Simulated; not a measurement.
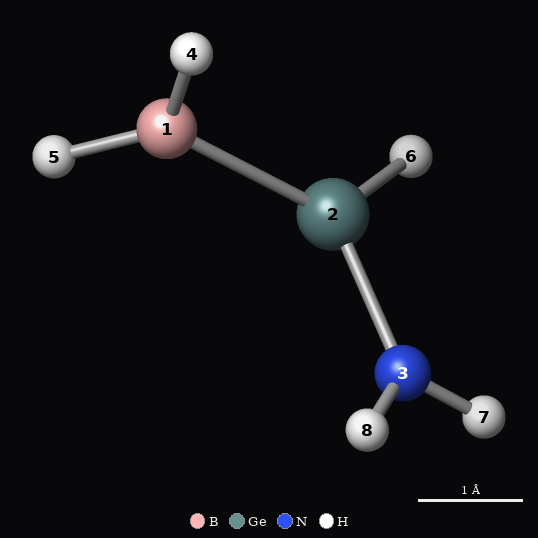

Atoms carry their numbers in the input. The species has charge +1 and is a spin singlet. The geometry was computed by an optimisation with PBE0-D4/def2-TZVP. No frequency run is at hand to confirm it as a minimum.

Estimate the angles Ge2–B1–H4, H4–B1–H5, B1–Ge2–N3, B1–Ge2–H6, N3–Ge2–H6, Ge2–N3–H7, Ge2–N3–H8, H7–N3–H8.

```csv
angle,degrees
Ge2–B1–H4,117.5
H4–B1–H5,125.0
B1–Ge2–N3,121.0
B1–Ge2–H6,128.4
N3–Ge2–H6,110.6
Ge2–N3–H7,122.3
Ge2–N3–H8,124.2
H7–N3–H8,113.5
```

The PBE0-D4/def2-TZVP relaxation behind this (8 atoms in its input) needed 66 s (wall time) on 2 threads of Arm Neoverse N1. The host was shared, and the program was a development build.
